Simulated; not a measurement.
## Ge$_{2}$H$_{6}$: geometry relaxation

System: Ge$_{2}$H$_{6}$.
Method: RKS LDA/def2-SVP.

It belongs to a series of runs on one base structure; here: start relaxed. Figures and captions count atoms from 1; the log counts them from 0 in places.

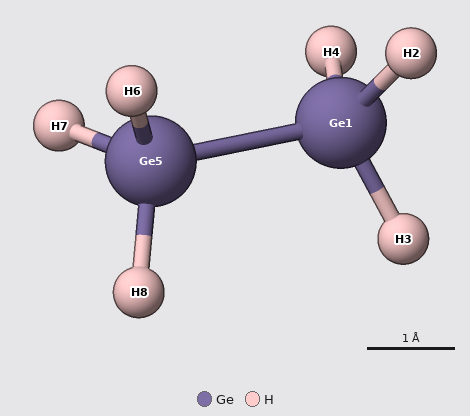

*The input geometry (ball-and-stick view, seen at a tilt; atoms are numbered from 1 in the order of the input). Sticks mark near contacts.*

Bond lengths as drawn: Ge–Ge 2.40 Å and Ge–H 1.55 Å.

**Summary**

```csv
quantity,value
outcome,converged
total energy,−112945.9328 eV
mean-field energy,−112945.9328 eV
largest force (length of the vector) at the end,0.011 eV/Å
hardware,"2 threads of AMD EPYC (Zen 3), 32 GiB of memory available, shared host"
wall time,9 s (CPU time 17 s)
peak memory,0.14 GiB
```

**Input**
```yaml
crystal:
  periodic: [false, false, false]
  atoms:
    - { symbol: Ge, position_ang: [0.0, 0.0, 0.0] }
    - { symbol: H, position_ang: [0.0, 0.0, 1.55] }
    - { symbol: H, position_ang: [1.4616, 0.0, -0.5162] }
    - { symbol: H, position_ang: [-0.73, 1.2648, -0.5162] }
    - { symbol: Ge, position_ang: [-1.1304, -1.9584, -0.7992] }
    - { symbol: H, position_ang: [-1.8281, -2.673, 0.3861] }
    - { symbol: H, position_ang: [-2.1918, -1.5497, -1.8522] }
    - { symbol: H, position_ang: [-0.1029, -2.92, -1.4487] }
basis:
  gaussian: { orbitals: def2-SVP }
hamiltonian:
  xc: lda
relax:
  f_tol: 0.02
  max_steps: 40
```

Command:
```bash
dft run input.yaml --threads 2 --pin off --max-ram 3072MiB --backend cpu --events-out ev --progress --plain --runs-dir out
```

**What the program printed**
```
The last accepted step is kept in [file] (removed where the run ends without a failure and the disk answers)
Engine: dft, x86_64-unknown-linux-gnu
Functional definition: SPW92
  exchange = slater_x
  correlation = pw_c
1050 factors; their error is unknown
mean field evaluation 1: about -112944.5579 eV, gradient 3.2e1 eV
mean field evaluation 2: about -112945.1784 eV, gradient 3.1e1 eV
mean field evaluation 4: about -112945.9631 eV, gradient 8.0e-1 eV
mean field evaluation 8: about -112945.8963 eV, gradient 2.1e-3 eV
mean field -112945.89630562 eV, -4150.6851317533 hartree, gradient 1.9e-5 eV, S^2 0.000000; 0 other end points of the search recorded, 0 dependent functions left out
the calculation of the forces begins
reference -112945.89634066 eV, -4150.6851330409 hartree; 35, 35 occupied and 59, 59 virtual orbitals, 1050 factors
relax step   1: F+E_penalty+E_count = -112945.89630562 eV  Δ(F+E_penalty+E_count) = +0.000e0 eV  max|allowed force component| = 1.260e-1 eV/Å  Δτ_max = 0.0000 Å  (22 SCF iters, accepted)
these checks for a lower state are left out or cut short: starts, cluster_reference, orbital_swaps, neighbouring_geometries, increment
1050 factors; their error is unknown
mean field evaluation 16: about -112945.9026 eV, gradient 4.9e-2 eV
mean field -112945.90264499 eV, -4150.6853647209 hartree, gradient 2.6e-5 eV, S^2 0.000000; 0 other end points of the search recorded, 0 dependent functions left out
[... from here on the field's lines of each further geometry are left out, up to the last ...]
relax step   2: F+E_penalty+E_count = -112945.90264499 eV  Δ(F+E_penalty+E_count) = -6.339e-3 eV  max|allowed force component| = 3.663e-2 eV/Å  Δτ_max = 0.0501 Å  (22 SCF iters, accepted)
relax step   3: F+E_penalty+E_count = -112945.90561443 eV  Δ(F+E_penalty+E_count) = -2.969e-3 eV  max|allowed force component| = 1.779e-1 eV/Å  Δτ_max = 0.0867 Å  (22 SCF iters, accepted)
relax step   4: F+E_penalty+E_count = -112945.91372636 eV  Δ(F+E_penalty+E_count) = -8.112e-3 eV  max|allowed force component| = 2.702e-2 eV/Å  Δτ_max = 0.1055 Å  (21 SCF iters, accepted)
relax step   5: F+E_penalty+E_count = -112945.90906618 eV  Δ(F+E_penalty+E_count) = +4.660e-3 eV  max|allowed force component| = 2.671e-1 eV/Å  Δτ_max = 0.1970 Å  (24 SCF iters, rejected (line search))
relax step   6: F+E_penalty+E_count = -112945.91889018 eV  Δ(F+E_penalty+E_count) = -5.164e-3 eV  max|allowed force component| = 3.974e-2 eV/Å  Δτ_max = 0.0985 Å  (20 SCF iters, accepted)
relax step   7: F+E_penalty+E_count = -112945.92251065 eV  Δ(F+E_penalty+E_count) = -3.620e-3 eV  max|allowed force component| = 9.714e-2 eV/Å  Δτ_max = 0.0962 Å  (21 SCF iters, accepted)
relax step   8: F+E_penalty+E_count = -112945.92478826 eV  Δ(F+E_penalty+E_count) = -2.278e-3 eV  max|allowed force component| = 1.135e-1 eV/Å  Δτ_max = 0.0634 Å  (21 SCF iters, accepted)
relax step   9: F+E_penalty+E_count = -112945.92750419 eV  Δ(F+E_penalty+E_count) = -2.716e-3 eV  max|allowed force component| = 7.991e-2 eV/Å  Δτ_max = 0.0326 Å  (22 SCF iters, accepted)
relax step  10: F+E_penalty+E_count = -112945.92829801 eV  Δ(F+E_penalty+E_count) = -7.938e-4 eV  max|allowed force component| = 1.356e-1 eV/Å  Δτ_max = 0.0739 Å  (21 SCF iters, accepted)
relax step  11: F+E_penalty+E_count = -112945.93183788 eV  Δ(F+E_penalty+E_count) = -3.540e-3 eV  max|allowed force component| = 1.630e-2 eV/Å  Δτ_max = 0.0435 Å  (22 SCF iters, accepted)
relax step  12: F+E_penalty+E_count = -112945.93252443 eV  Δ(F+E_penalty+E_count) = -6.866e-4 eV  max|allowed force component| = 1.937e-2 eV/Å  Δτ_max = 0.0451 Å  (20 SCF iters, accepted)
the calculation of the forces begins
reference -112945.93276046 eV, -4150.6864714439 hartree; 35, 35 occupied and 59, 59 virtual orbitals, 1050 factors
relax step  13: F+E_penalty+E_count = -112945.93272547 eV  Δ(F+E_penalty+E_count) = -2.010e-4 eV  max|allowed force component| = 9.294e-3 eV/Å  Δτ_max = 0.0287 Å  (21 SCF iters, accepted)
```

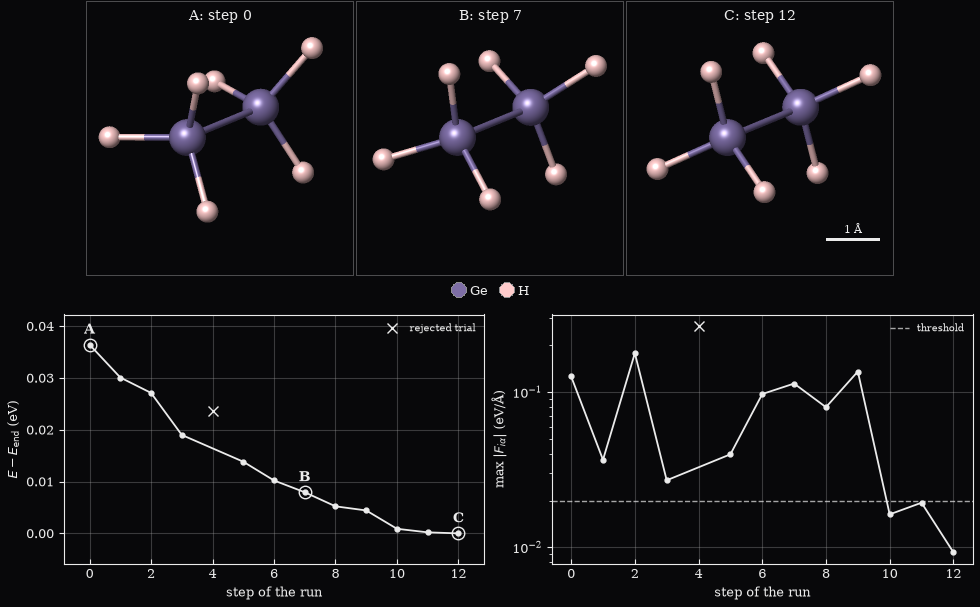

*Frames of the relaxation (ball-and-stick view, seen at a tilt) above the curves, on which the letters mark them (the first geometry is step 0 here and step 1 in the log).*

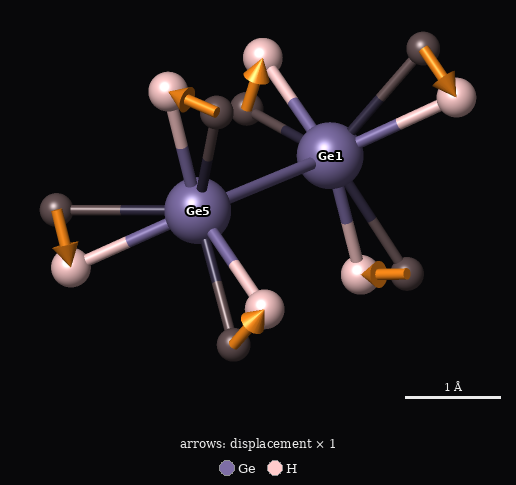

*Start (faint) and end (solid) with the displacements as orange arrows, at true length (ball-and-stick view, seen at a tilt). The two geometries are laid on each other by the best rigid fit.*

The energy falls by 0.036 eV in 12 geometry steps. Largest force component: 0.13 eV/Å at the start, 0.0093 eV/Å at the end. The line search rejected the trial step at point 4 (counted from 0) and went back. The largest moves after the best rigid fit, 0.63 Å, are those of H2, H3, H4, H6, H7 and H8. Ge stays in place. Among the contacts that change: Ge1–Ge5 2.398 → 2.392 Å, Ge1–H2 1.550 → 1.545 Å. (Atoms are counted from 1 in the order of the input.)

```
1050 factors; their error is unknown
mean field -112945.93272547 eV, -4150.6864701581 hartree, gradient 1.8e-5 eV, S^2 0.000000; 1 other end points of the search recorded, 0 dependent functions left out
the calculation of the forces begins
reference -112945.93276046 eV, -4150.6864714439 hartree; 35, 35 occupied and 59, 59 virtual orbitals, 1050 factors
Total energy: -112945.93276046 eV, -4150.6864714439 hartree
Atom 0 at    -0.001501    -0.002815    -0.001012 Å, force     0.002119     0.004143     0.002015 eV/Å
Atom 1 at     0.561586    -0.247238     1.416574 Å, force    -0.004491     0.002981    -0.008376 eV/Å
Atom 2 at     1.171547     0.362655    -0.937194 Å, force    -0.006782    -0.001376     0.004219 eV/Å
Atom 3 at    -0.974431     1.195776     0.056720 Å, force     0.007478    -0.008455     0.001104 eV/Å
Atom 4 at    -1.129030    -1.956059    -0.798384 Å, force    -0.002658    -0.003680    -0.002647 eV/Å
Atom 5 at    -2.293836    -2.328786     0.145188 Å, force     0.005989     0.001725    -0.004701 eV/Å
Atom 6 at    -1.703355    -1.708690    -2.211005 Å, force     0.005659    -0.002862     0.009294 eV/Å
Atom 7 at    -0.152580    -3.151143    -0.867287 Å, force    -0.007315     0.007523    -0.000907 eV/Å
Dipole moment:    -0.000034     0.000060    -0.000085 e Å
```

**Trajectory as extended XYZ (Å, eV, eV/Å), 13 frames, from step=1 to step=13**
```
8
Properties=species:S:1:pos:R:3:forces:R:3 step=1 energy=-112945.89631
Ge    0.0000    0.0000    0.0000   -0.0011  -0.0318  -0.0013
H     0.0000    0.0000    1.5500    0.0406   0.0596  -0.1067
H     1.4616    0.0000   -0.5162   -0.0916   0.0649   0.0651
H    -0.7300    1.2648   -0.5162    0.0872  -0.0317   0.0680
Ge   -1.1304   -1.9584   -0.7992    0.0092   0.0163   0.0065
H    -1.8281   -2.6730    0.3861    0.0190   0.0020  -0.1260
H    -2.1918   -1.5497   -1.8522    0.0580  -0.0965   0.0601
H    -0.1029   -2.9200   -1.4487   -0.1212   0.0172   0.0344
8
Properties=species:S:1:pos:R:3:forces:R:3 step=2 energy=-112945.90264
Ge    0.0015    0.0024    0.0012    0.0170   0.0241   0.0117
H     0.0290    0.0407    1.5455   -0.0159  -0.0366  -0.0090
H     1.4640    0.0451   -0.4949   -0.0164  -0.0317  -0.0199
H    -0.6976    1.2903   -0.4877   -0.0262  -0.0282  -0.0125
Ge   -1.1320   -1.9613   -0.8004   -0.0155  -0.0261  -0.0106
H    -1.8467   -2.7032    0.3510    0.0134   0.0343   0.0172
H    -2.1982   -1.5988   -1.8581    0.0196   0.0352   0.0069
H    -0.1416   -2.9514   -1.4529    0.0241   0.0289   0.0161
8
Properties=species:S:1:pos:R:3:forces:R:3 step=3 energy=-112945.90561
Ge   -0.0048   -0.0092   -0.0036    0.1003   0.1779   0.0730
H     0.0888   -0.0214    1.5365    0.0056  -0.0090   0.0170
H     1.4282    0.0665   -0.5707    0.0120  -0.0009  -0.0161
H    -0.7570    1.2693   -0.4284   -0.0166   0.0105  -0.0003
Ge   -1.1256   -1.9498   -0.7956   -0.1006  -0.1773  -0.0731
H    -1.9033   -2.6380    0.3457   -0.0132   0.0016   0.0153
H    -2.1299   -1.5866   -1.9094   -0.0036   0.0090  -0.0178
H    -0.1181   -2.9670   -1.3709    0.0160  -0.0118   0.0019
8
Properties=species:S:1:pos:R:3:forces:R:3 step=4 energy=-112945.91373
Ge   -0.0008   -0.0001    0.0008   -0.0089  -0.0270  -0.0139
H     0.1823   -0.0677    1.5317    0.0103  -0.0042   0.0091
H     1.3922    0.1220   -0.6521    0.0087   0.0117  -0.0098
H    -0.8112    1.2689   -0.3380   -0.0099   0.0081   0.0066
Ge   -1.1296   -1.9590   -0.7998    0.0092   0.0267   0.0142
H    -1.9878   -2.5815    0.3216   -0.0164  -0.0034   0.0029
H    -2.0554   -1.6033   -1.9823   -0.0003  -0.0020  -0.0154
H    -0.1114   -3.0155   -1.2783    0.0074  -0.0099   0.0063
8
Properties=species:S:1:pos:R:3:forces:R:3 step=5 energy=-112945.90907 accepted=F
Ge    0.0014    0.0008    0.0006    0.0548   0.1081   0.0424
H     0.3519   -0.1664    1.5131   -0.0390   0.0581  -0.2671
H     1.3207    0.2220   -0.8050   -0.2306  -0.0077   0.1538
H    -0.9155    1.2530   -0.1737    0.1850  -0.2032   0.0546
Ge   -1.1317   -1.9601   -0.7994   -0.0576  -0.1041  -0.0450
H    -2.1429   -2.4694    0.2759    0.1636   0.0701  -0.2126
H    -1.9108   -1.6271   -2.1112    0.1339  -0.0940   0.2237
H    -0.0947   -3.0891   -1.0968   -0.2101   0.1728   0.0502
8
Properties=species:S:1:pos:R:3:forces:R:3 step=6 energy=-112945.91889
Ge    0.0051   -0.0031   -0.0043   -0.0397   0.0146   0.0234
H     0.2654   -0.1174    1.5137    0.0156   0.0047  -0.0043
H     1.3612    0.1820   -0.7204   -0.0236  -0.0152  -0.0098
H    -0.8566    1.2534   -0.2580    0.0087   0.0048   0.0150
Ge   -1.1357   -1.9558   -0.7951    0.0369  -0.0104  -0.0290
H    -2.0680   -2.5339    0.2923    0.0061   0.0248  -0.0031
H    -1.9858   -1.6210   -2.0406    0.0120  -0.0036   0.0032
H    -0.1073   -3.0404   -1.1840   -0.0159  -0.0196   0.0047
8
Properties=species:S:1:pos:R:3:forces:R:3 step=7 energy=-112945.92251
Ge   -0.0055   -0.0006    0.0017    0.0682   0.0610   0.0116
H     0.3413   -0.1499    1.5051   -0.0088   0.0028  -0.0971
H     1.3096    0.2127   -0.7904   -0.0750   0.0178   0.0550
H    -0.8968    1.2559   -0.1708    0.0510  -0.0873   0.0103
Ge   -1.1254   -1.9578   -0.8018   -0.0645  -0.0645  -0.0073
H    -2.1219   -2.4695    0.2694    0.0398   0.0171  -0.0837
H    -1.9112   -1.6379   -2.0989    0.0478  -0.0262   0.0769
H    -0.1117   -3.0893   -1.1106   -0.0584   0.0792   0.0343
8
Properties=species:S:1:pos:R:3:forces:R:3 step=8 energy=-112945.92479
Ge    0.0007   -0.0040   -0.0018    0.0441   0.1019   0.0436
H     0.3949   -0.1793    1.4885   -0.0223   0.0233  -0.1135
H     1.2906    0.2546   -0.8247   -0.1071  -0.0185   0.0586
H    -0.9220    1.2369   -0.1302    0.0781  -0.0862   0.0284
Ge   -1.1307   -1.9556   -0.7964   -0.0448  -0.0998  -0.0471
H    -2.1732   -2.4460    0.2430    0.0800   0.0427  -0.0827
H    -1.8708   -1.6458   -2.1245    0.0641  -0.0363   0.0935
H    -0.1110   -3.0971   -1.0503   -0.0921   0.0729   0.0191
8
Properties=species:S:1:pos:R:3:forces:R:3 step=9 energy=-112945.92750
Ge    0.0015   -0.0029   -0.0019    0.0231   0.0799   0.0336
H     0.4199   -0.1815    1.4786   -0.0141  -0.0025  -0.0721
H     1.2756    0.2764   -0.8380   -0.0750  -0.0271   0.0318
H    -0.9233    1.2364   -0.0978    0.0404  -0.0659   0.0080
Ge   -1.1318   -1.9564   -0.7968   -0.0281  -0.0729  -0.0439
H    -2.1921   -2.4348    0.2263    0.0550   0.0423  -0.0461
H    -1.8480   -1.6640   -2.1392    0.0441  -0.0065   0.0682
H    -0.1234   -3.1094   -1.0274   -0.0454   0.0527   0.0205
8
Properties=species:S:1:pos:R:3:forces:R:3 step=10 energy=-112945.92830
Ge   -0.0074    0.0007    0.0041   -0.0185  -0.1356  -0.0621
H     0.4649   -0.2149    1.4556    0.0214   0.0121   0.0325
H     1.2186    0.2821   -0.8848    0.0617   0.0635  -0.0107
H    -0.9514    1.2177   -0.0401   -0.0213   0.0379   0.0049
Ge   -1.1231   -1.9595   -0.8035    0.0303   0.1193   0.0858
H    -2.2127   -2.3709    0.2051   -0.0614  -0.0554   0.0036
H    -1.7827   -1.6661   -2.1643   -0.0285  -0.0166  -0.0519
H    -0.1279   -3.1252   -0.9685    0.0164  -0.0251  -0.0021
8
Properties=species:S:1:pos:R:3:forces:R:3 step=11 energy=-112945.93184
Ge    0.0004   -0.0045   -0.0023   -0.0062   0.0163   0.0082
H     0.4981   -0.2227    1.4429    0.0085   0.0002   0.0007
H     1.2158    0.3229   -0.8973   -0.0078  -0.0055   0.0010
H    -0.9554    1.2081   -0.0121    0.0010   0.0067   0.0044
Ge   -1.1305   -1.9550   -0.7962    0.0027  -0.0113  -0.0154
H    -2.2499   -2.3718    0.1827    0.0037   0.0072  -0.0027
H    -1.7630   -1.6847   -2.1789    0.0001  -0.0020   0.0006
H    -0.1371   -3.1286   -0.9351   -0.0020  -0.0117   0.0033
8
Properties=species:S:1:pos:R:3:forces:R:3 step=12 energy=-112945.93252
Ge   -0.0006   -0.0037   -0.0017    0.0018   0.0194   0.0072
H     0.5367   -0.2382    1.4278    0.0000   0.0033  -0.0135
H     1.1891    0.3468   -0.9234   -0.0156  -0.0043   0.0115
H    -0.9682    1.2007    0.0306    0.0127  -0.0101   0.0010
Ge   -1.1297   -1.9555   -0.7973   -0.0052  -0.0147  -0.0141
H    -2.2774   -2.3450    0.1611    0.0118   0.0057  -0.0123
H    -1.7257   -1.6987   -2.1998    0.0057  -0.0052   0.0178
H    -0.1458   -3.1428   -0.8936   -0.0113   0.0058   0.0024
8
Properties=species:S:1:pos:R:3:forces:R:3 step=13 energy=-112945.93273
Ge   -0.0015   -0.0028   -0.0010    0.0021   0.0041   0.0020
H     0.5616   -0.2472    1.4166   -0.0045   0.0030  -0.0084
H     1.1715    0.3627   -0.9372   -0.0068  -0.0014   0.0042
H    -0.9744    1.1958    0.0567    0.0075  -0.0085   0.0011
Ge   -1.1290   -1.9561   -0.7984   -0.0027  -0.0037  -0.0026
H    -2.2938   -2.3288    0.1452    0.0060   0.0017  -0.0047
H    -1.7034   -1.7087   -2.2110    0.0057  -0.0029   0.0093
H    -0.1526   -3.1511   -0.8673   -0.0073   0.0075  -0.0009
```
